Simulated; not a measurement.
```sh
dft run in.yaml --threads 2 --pin off --events-out ev --progress --plain --max-ram 4352MiB
```

```yaml
crystal:
  periodic: [false, false, false]
  atoms:
    - {symbol: O, position_ang: [-1.530771, -0.484512, 1.281079]}
    - {symbol: Al, position_ang: [0.028205, -0.156313, 0.939982]}
    - {symbol: O, position_ang: [0.761520, 0.277898, -0.590022]}
    - {symbol: F, position_ang: [1.352640, -0.156416, 2.015179]}
    - {symbol: H, position_ang: [1.705918, 0.417848, -0.509042]}
basis:
  gaussian: {orbitals: "def2-TZVPPD.json"}
total_charge: -1
hamiltonian: {xc: {name: wB97M-V}}
```

Describe the molecule in this file.

Formula AlFHO₂⁻. This geometry has Cs symmetry. All atoms lie on one plane. Coordination: 1 Al trigonal planar; 1 O bent.

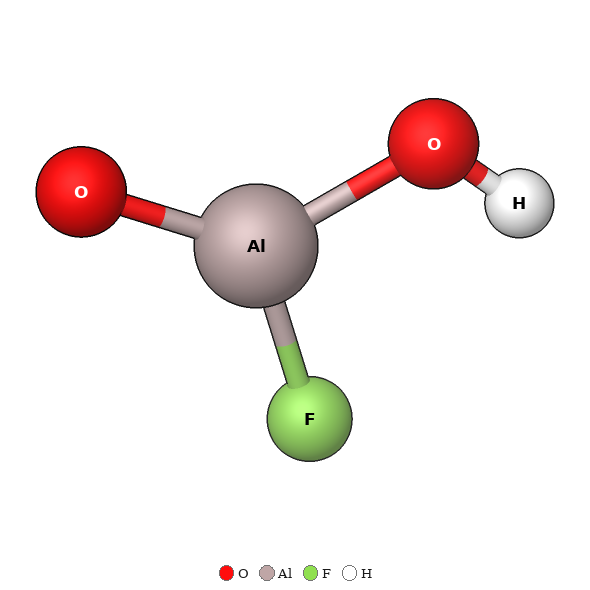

Cost: the wB97M-V/def2-TZVPPD run behind this (5 atoms in its input) took 8 s (wall time) on 2 threads of Arm Neoverse V1. The host was shared with other jobs. The program was a development build.
